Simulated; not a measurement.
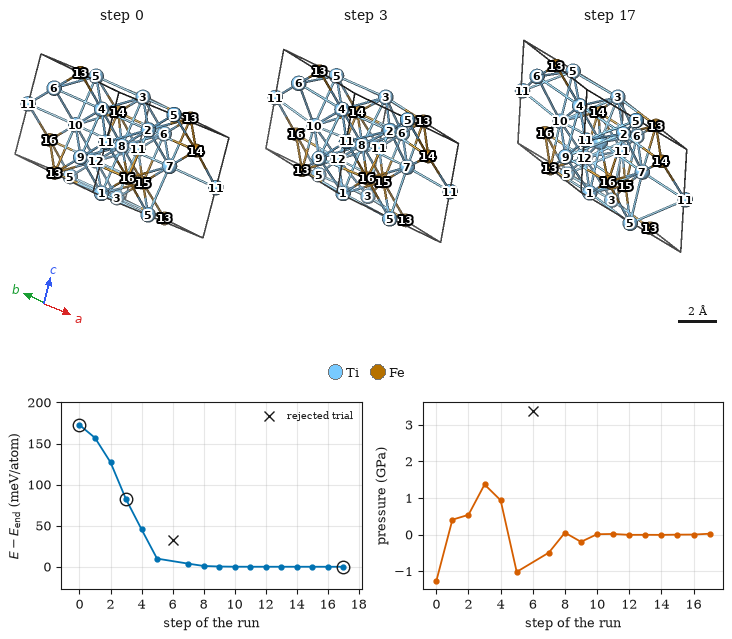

Frames of a relaxation of a crystal of Ti3Fe (a generated structure, set up in P1) (coarse preliminary run), marked on the history of the run. A ball-and-stick model of the cell of the calculation (origin shifted), seen from a free direction.

Case: elements placed on the fcc lattice with unlike neighbours.

All numbers below come from DFT PBE, scalar-relativistic, plane waves, PAW.

The input:
```yaml
crystal:
  lattice:
    - [-3.99164924, 3.99164924, -3.99164924]
    - [3.99164924, 3.99164924, 3.99164924]
    - [3.99164924, -3.99164924, -3.99164924]
  atoms:
    - { symbol: Ti, position: [0.2515967371, 0.003210102, 0.7545591529] }
    - { symbol: Ti, position: [0.4987051561, 0.9988017582, 0.5014918164] }
    - { symbol: Ti, position: [0.7468503688, 0.5009581372, 0.7472468741] }
    - { symbol: Ti, position: [0.2506554409, 0.2490891363, 0.4993089946] }
    - { symbol: Ti, position: [0.5010821179, 0.7550842317, 0.7485828502] }
    - { symbol: Ti, position: [0.9987144788, 0.5016751259, 0.4985966072] }
    - { symbol: Ti, position: [0.7496416346, 1.02785e-05, 0.2520300524] }
    - { symbol: Ti, position: [0.4954673084, 0.2485666265, 0.2447317654] }
    - { symbol: Ti, position: [0.003826855, 0.0032784889, 0.00160775] }
    - { symbol: Ti, position: [0.2507618255, 0.5000354211, 0.2479245533] }
    - { symbol: Ti, position: [0.9977344254, 0.7520617731, 0.2466898691] }
    - { symbol: Ti, position: [0.4976532716, 0.502703381, 0.9993020112] }
    - { symbol: Fe, position: [0.9967055717, 0.2438017417, 0.7507286446], spin: 4.0 }
    - { symbol: Fe, position: [0.7540608684, 0.7497004105, 0.5071699177], spin: 4.0 }
    - { symbol: Fe, position: [0.7423232787, 0.2442827698, 0.9905876196], spin: 4.0 }
    - { symbol: Fe, position: [0.2506870823, 0.74896132, 0.0022737282], spin: 4.0 }
  symmetry: { detect: false }
basis:
  ecutwfc: 420
kpoints:
  mp_grid: { grid: [2, 2, 2], shift: [0.5, 0.5, 0.5] }
hamiltonian:
  xc: pbe
scf:
  occupations: { method: gaussian, width: 0.1 }
  lower_state_search: "off"
output:
  forces: true
  stress: true
  eigenvalues: true
  populations: true
magnetization:
  spin_polarized: true
relax:
  adjacent_minimum: "off"
  f_tol: 0.04
  max_steps: 50
  cell: { stress_tol: 0.3 }
```

Command:
```bash
dft run input.yaml --threads 4 --pin off --max-ram 9216MiB --backend cpu --events-out ev --progress --plain --runs-dir out
```

Q: Describe the path.

A: The run was cut off at its time limit before the relaxation converged, so the last structure is only a point on the way. The energy falls by 173 meV per atom in 16 accepted moves (17 points after the start). The largest force component goes from 0.48 to 0.055 eV/Å. Pressure: −1.26 GPa at the start and 0.03 GPa at the end. The line search rejected the trial step at point 6 of the run. The atom that moves furthest relative to the cell is Ti8 (0.30 Å along [−1 0 1]). Largest moves by element: Ti 0.30 Å, Fe 0.11 Å. The drawn cell changes as follows: a 6.914 → 7.025 Å (+1.6 %), b 6.914 → 6.794 Å (−1.7 %), c 6.914 → 7.023 Å (+1.6 %), α 109.5° → 101.5°, β 109.5° → 127.5°, γ 109.5° → 101.4°; the volume changes by −6.5 %. Near-neighbour distances that change, for instance: Ti3–Ti10 4.014 → 2.818 Å, Ti2–Ti9 3.995 → 2.823 Å, Ti5–Ti11 4.001 → 2.967 Å, Ti6–Ti12 3.997 → 3.071 Å. New bonds form: Ti1–Ti7 (3.99 → 3.07 Å), Ti1–Ti7 (4.00 → 3.14 Å), Ti2–Ti9 (3.99 → 2.82 Å), Ti3–Ti10 (4.01 → 2.82 Å). The space group stays P1 (No. 1). The program noted that the starting moments weren't kept. From step 0 to 3: Ti3 moves most (0.36 Å), volume −4.7 %, energy −90.5 meV per atom. From step 3 to 17: Ti8 moves most (0.24 Å), volume −1.9 %, energy −82.2 meV per atom.

```
step  E − E(0), meV/atom  largest force component, eV/Å  pressure, GPa  volume, Å³/atom      note
   0                0.00                         0.4803          -1.26           15.900          
   1              -15.67                         0.3459           0.41           15.570          
   2              -45.41                         0.5686           0.54           15.376          
   3              -90.46                         0.6460           1.37           15.152          
   4             -126.99                         0.6017           0.94           15.098          
   5             -162.66                         0.2843          -1.02           15.012          
   6             -140.34                         0.8642           3.38           14.548  rejected
   7             -168.77                         0.1899          -0.49           14.928          
   8             -171.62                         0.1436           0.05           14.865          
   9             -172.28                         0.1551          -0.20           14.881          
  10             -172.52                         0.0533           0.01           14.865          
  11             -172.57                         0.0087           0.02           14.863          
  12             -172.57                         0.0050          -0.01           14.866          
  13             -172.57                         0.0058           0.00           14.865          
  14             -172.57                         0.0077          -0.01           14.866          
  15             -172.58                         0.0338           0.00           14.865          
  16             -172.59                         0.0453           0.00           14.865          
  17             -172.62                         0.0550           0.03           14.863
```

Limits of the set-up: the k-point mesh is coarse for a cell with partly filled bands.

Time and hardware: the PBE cell relaxation behind this (16 atoms in its input) was stopped at its time limit after 12 min of wall time on 4 threads of Arm Neoverse V2, with a peak memory of 1.5 GiB. The host was shared, so the time is rough. The program was a development build.
